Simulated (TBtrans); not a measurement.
# Conductance against thickness: layers of InAs(001), As-terminated, between Mo(100) leads

Runs of layers of InAs(001), As-terminated, between Mo(100) leads, by PBE in SIESTA and TBtrans, DZP basis; each point is a run of its own. Spin–orbit coupling is left out. Both spins are treated alike. The vertical scale is logarithmic.

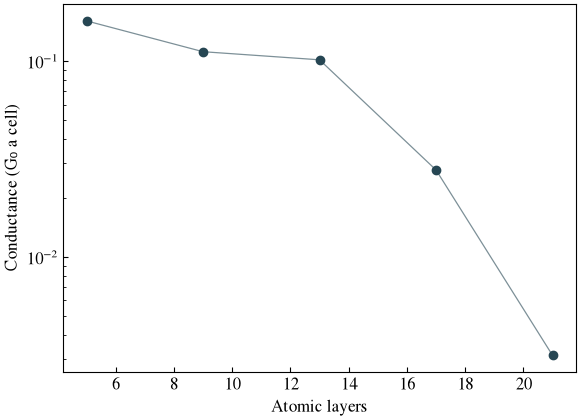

With five layers the conductance is 0.160 G₀ a cell, with 21 it is 0.00314.

| Atomic layers | Conductance (G₀ a cell) |
| --- | --- |
| 5 | 0.160 |
| 9 | 0.112 |
| 13 | 0.101 |
| 17 | 0.0278 |
| 21 | 0.00314 |

Values given without a source come from calculations.

Measured cost of this study's runs, whether or not they are used above (TBtrans, transmission, PBE, k-mesh 6×6×2, basis DZP), all on 4 MPI ranks of Arm Neoverse V1, shared host:

| formula | atoms | transverse mesh | wall time |
| --- | --- | --- | --- |
| In2Mo26As3 | 31 | 12×12 | 6.1 min |
| In4Mo26As5 | 35 | 12×12 | 6.1 min |
| In6Mo26As7 | 39 | 12×12 | 6.2 min |
| In8Mo26As9 | 43 | 12×12 | 6.4 min |
| In10Mo26As11 | 47 | 6×6 | 1.7 min |

Each time is that of one step. Some steps read the files of earlier runs, which need not all be listed here.
